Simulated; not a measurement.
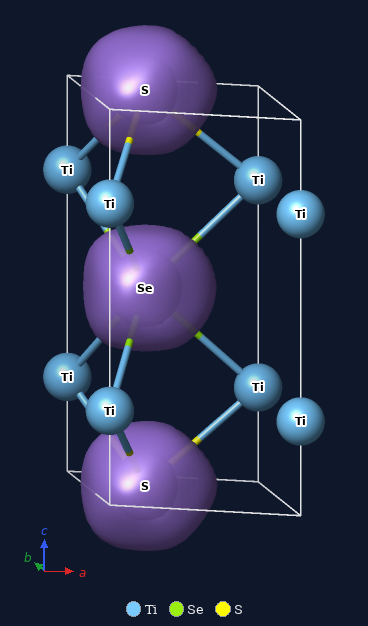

Figure 1: Ti2SeS. Isosurface of the electron localisation function at 0.7 (purple), seen slightly off an axis. Only the valence region is drawn (cores and ρ < 0.01 e/Å³ removed). Sticks mark near contacts.

Space group P-6m2; a generated structure, not necessarily the stable one; changed on purpose from its base cell (volume × 0.94, shape and atoms relaxed); computed pressure about 9 GPa in this cell; computed without spin polarisation.

The calculation used DFT PBE, scalar-relativistic, plane waves, PAW.

In a PAW calculation such maps are meaningful between the atoms, not at the nuclei.

Where are the electrons localised?

Answer. The surface consists of one region wrapped around S (its valence shell) and one region wrapped around Se (its valence shell), counted in one cell of 4 atoms. Regions shared between cells count once.

Values along some short contacts:
Ti–S (2.44 Å): the ELF peaks at about 0.85 in the valence shell of S, 0.8 Å from its nucleus, and is about 0.40 at the midpoint. Ti–Se (2.55 Å): the ELF is about 0.45 at the midpoint.

The PBE fixed-volume relaxation behind this (4 atoms in its input) needed 78 s on one thread of Intel Xeon at 2.5 GHz (Skylake/Cascade Lake), with a peak memory of 0.44 GiB. The host was shared with other jobs. The program was a development build.
